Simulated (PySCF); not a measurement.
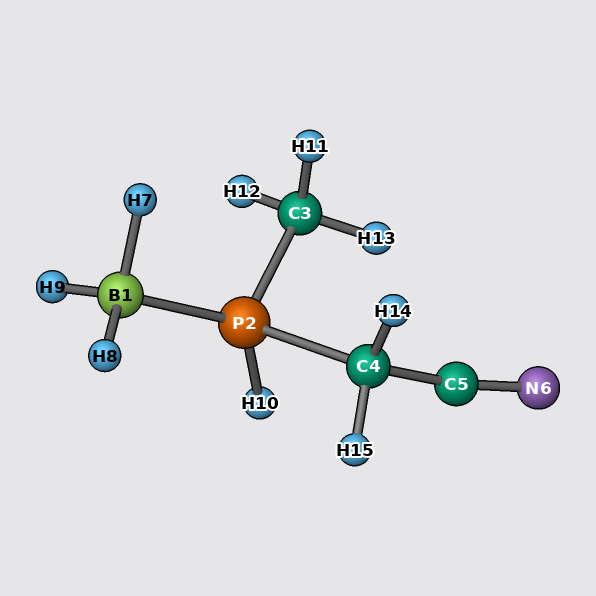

The questions are on Mulliken charges. Geometry: a distorted geometry made from a computed GFN2-xTB structure, not a minimum. Properties computed with PBE0/pcSseg-1, gas phase (PySCF 2.14.0).

List the Mulliken charges.

```csv
atom,value (e)
B1,−0.25
P2,0.26
C3,−0.47
C4,−0.38
C5,0.04
N6,−0.24
H7,−0.02
H8,0.01
H9,0.01
H10,0.10
H11,0.16
H12,0.18
H13,0.18
H14,0.21
H15,0.22
```

Mulliken values depend strongly on the basis set and can even reverse the polarity of a bond.

Time and hardware: the PBE0/pcSseg-1 NMR shielding run behind this (15 atoms in its input) needed 31 s on one thread (processor not recorded).
